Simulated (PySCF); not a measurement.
# CH5GaO3 (SMILES O[C](O)(O)[GaH2]) at 3 levels

Aim: a comparison of 3 runs (HF/3-21G, B3LYP/6-31G*, BLYP/6-311G**) of CH5GaO3. 

The results are computed with PySCF 2.14.0.

**1. The structure to begin with**

CH5GaO3: 10 atoms, total charge 0, spin state singlet. SMILES: `O[C](O)(O)[GaH2]`. Geometry: a GFN2-xTB relaxation, a rough one for these elements and not checked as a minimum. This is one conformer, not always the lowest.

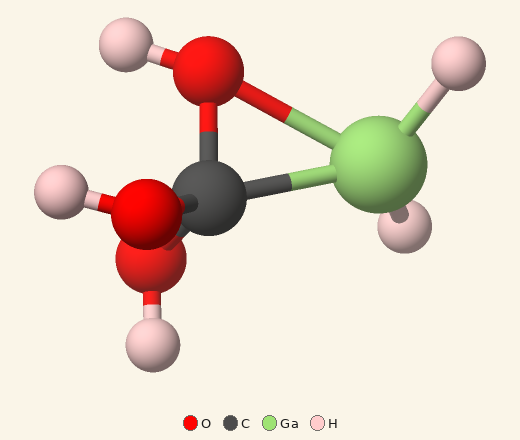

The structure, seen from a chosen angle (oxygen red, carbon dark grey, gallium green, hydrogen pink).

**2. Energy and forces at HF/3-21G (run 1)**

Input file job.py:

```python
from pyscf import gto

mol = gto.Mole()
mol.atom = [
    ('O', (-0.975810, 0.440050, -0.525780)),
    ('C', (-0.065500, -0.405510, 0.218200)),
    ('O', (0.814580, -0.903110, -0.784040)),
    ('O', (-0.727510, -1.418090, 0.855310)),
    ('Ga', (0.545000, 1.466210, 0.575840)),
    ('H', (-1.401070, -0.062160, -1.242710)),
    ('H', (1.495070, -1.432420, -0.351870)),
    ('H', (-1.169600, -2.003130, 0.214980)),
    ('H', (-0.389760, 2.529120, 1.219000)),
    ('H', (1.874590, 1.789040, -0.178930)),
]
mol.verbose = 4
mol.max_memory = 1860
mol.basis = '3-21g'
mol.build()

calc0 = mol.RHF()
calc0.conv_tol = 1e-10
calc0.kernel()
if not calc0.converged:
    calc0 = calc0.newton().run(calc0.mo_coeff, calc0.mo_occ)

e_final = calc0.e_tot
print(f'total energy: {e_final:.8f} hartree')
grad = calc0.nuc_grad_method().kernel()
calc0.analyze()
```

Started as:

```
OMP_NUM_THREADS=1 python job.py
```

Standard output:

```text
PySCF version 2.14.0

[... 90 lines left out ...]
MO #3   energy= -42.2322539449577  occ= 2
[... 12 lines left out ...]
MO #16  energy= -1.34217677494297  occ= 2
[... 12 lines left out ...]
MO #29  energy= -0.523879364963606 occ= 2
[... 12 lines left out ...]
MO #42  energy= 0.35520777211857   occ= 0
[... 12 lines left out ...]
MO #55  energy= 1.42282953510503   occ= 0
[... 12 lines left out ...]
MO #68  energy= 3.82054549738285   occ= 0
[... 81 lines left out ...]
Dipole moment(X, Y, Z, Debye):  0.09232, -2.29879, -0.68071
```

Wall time 5.1 s (1 thread of Intel Xeon at 2.70GHz, shared host); peak memory 0.14 GiB.

**3. Energy and gradient at B3LYP/6-31G(d) (Cartesian functions) (run 2)**

Input file input.py:

```python
import pyscf.grad
from pyscf import gto, dft

mol = gto.M(
    atom='''
O     -1.844014     0.831574    -0.993580
C     -0.123777    -0.766303     0.412338
O      1.539333    -1.706631    -1.481621
O     -1.374795    -2.679802     1.616302
Ga     1.029901     2.770735     1.088180
H     -2.647639    -0.117465    -2.348382
H      2.825273    -2.706881    -0.664938
H     -2.210224    -3.785367     0.406253
H     -0.736540     4.779344     2.303576
H      3.542462     3.380796    -0.338129
''',
    max_memory=1860,
    cart=True,
    spin=0,
    basis='6-31g*',
    verbose=4,
    unit='bohr',
)

ks = dft.RKS(mol, xc='b3lyp')
ks.conv_tol = 1e-10
ks.grids.level = 5
ks.kernel()
if not ks.converged:
    ks = ks.newton().run(ks.mo_coeff, ks.mo_occ)

etot = ks.e_tot
print('E(%s) = %.9f' % ('B3LYP', etot))
grad = ks.Gradients().kernel()
dip = ks.dip_moment()
pop, q = ks.mulliken_pop()
```

Started as:

```
OMP_NUM_THREADS=1 python input.py
```

Standard output:

```text
PySCF version 2.14.0

[... 81 lines left out ...]
converged SCF energy = -2191.34521039152
[... 13 lines left out ...]
Dipole moment(X, Y, Z, Debye): -0.19010, -2.31771, -0.95887
[... 116 lines left out ...]
charge of    9H =      0.01862
```

Wall time 71 s (1 thread of Intel Xeon at 2.70GHz, shared host); peak memory 1.1 GiB.

**4. Energy and gradient at BLYP/6-311G(d,p) (run 3)**

Input file run.py:

```python
import pyscf.grad
from pyscf import gto, dft

mol = gto.M(
    atom='''
O     -1.844014     0.831574    -0.993580
C     -0.123777    -0.766303     0.412338
O      1.539333    -1.706631    -1.481621
O     -1.374795    -2.679802     1.616302
Ga     1.029901     2.770735     1.088180
H     -2.647639    -0.117465    -2.348382
H      2.825273    -2.706881    -0.664938
H     -2.210224    -3.785367     0.406253
H     -0.736540     4.779344     2.303576
H      3.542462     3.380796    -0.338129
''',
    max_memory=1860,
    unit='bohr',
    verbose=3,
    basis='6-311g**',
)

mf = dft.RKS(mol)
mf.xc = 'blyp'
mf.conv_tol = 1e-10
mf.grids.level = 5
mf.kernel()
if not mf.converged:
    mf = mf.newton().run(mf.mo_coeff, mf.mo_occ)

e_final = mf.e_tot
print('E = %.10f Eh' % e_final)
grad = mf.Gradients().kernel()
mf.analyze()
```

Started as:

```
OMP_NUM_THREADS=1 python run.py
```

Standard output:

```text
converged SCF energy = -2191.64712881123
[... 30 lines left out ...]
MO #21  energy= -0.706853474964789 occ= 2
[... 24 lines left out ...]
MO #46  energy= 0.205848689787002  occ= 0
[... 24 lines left out ...]
MO #71  energy= 0.934436897712341  occ= 0
[... 24 lines left out ...]
MO #96  energy= 1.92119052944043   occ= 0
[... 24 lines left out ...]
MO #121 energy= 3.62900130589371   occ= 0
[... 24 lines left out ...]
MO #146 energy= 784.735984668515   occ= 0
[... 11 lines left out ...]
Dipole moment(X, Y, Z, Debye): -0.18225, -2.30967, -0.89150
```

Wall time 2 min (1 thread of Intel Xeon at 2.70GHz, shared host); peak memory 1.7 GiB.

**5. Overview of the runs**

| run | level | Cartesian functions | integration grid | energy (Eh) | dipole moment (D) | HOMO energy (eV) | LUMO energy (eV) | wall time |
| --- | --- | --- | --- | --- | --- | --- | --- | --- |
| 1 | HF/3-21G | no | – | -2177.693779 | 2.40 | -10.18 | 2.06 | 5.1 s |
| 2 | B3LYP/6-31G* (Cartesian functions) | yes | 5 | -2191.345210 | 2.52 | -6.81 | -0.93 | 71 s |
| 3 | BLYP/6-311G** | no | 5 | -2191.647129 | 2.48 | -5.77 | -1.56 | 2 min |

**6. What came out**

| quantity | value |
| --- | --- |
| run 3: total energy | -2191.64713 Eh |
| run 3: dipole moment | 2.48 D |
| run 3: HOMO energy | -5.77 eV |
| run 3: LUMO energy | -1.56 eV |
| run 3: HOMO–LUMO gap | 4.21 eV |
| run 3: largest force on an atom | 1.467 eV/Å |

In words: The dipole moment (its size) runs from 2.40 D (HF/3-21G) to 2.52 D (B3LYP/6-31G*). The two ends differ in method and basis. The HOMO–LUMO gap runs from 4.21 eV (BLYP/6-311G**) to 12.24 eV (HF/3-21G). Totals of different functionals can't be ranked against each other. All runs together took 3.3 min, the longest 2 min.
